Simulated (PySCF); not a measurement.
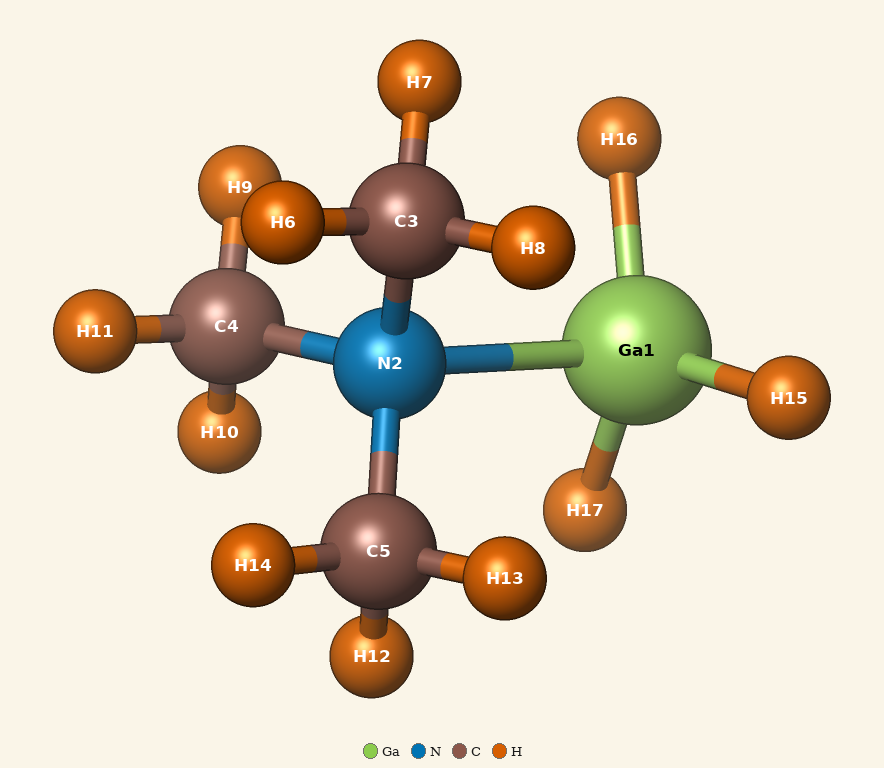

Computed geometry: PBE0-D3(BJ)/def2-SVP optimisation. No frequency run is at hand to confirm it as a minimum. Properties computed with delta-SCF UKS SCAN, pcX-2 on the ionised atom (unc-x2c-TZVPall on a metal), pcseg-1 elsewhere, spin-free X2C (PySCF 2.14.0).

Give the core-electron binding energies (to vacuum) of N2 1s, C3 1s.

```tsv
atom	level	binding energy (eV)
N2	1s	406.3
C3	1s	292.0
```

Cost: the PySCF run behind this (17 atoms in its input) took 56 s of wall time on one thread of Intel Xeon at 2.5 GHz, with a peak memory of 0.58 GiB. The host was shared with other jobs, which can slow a run.
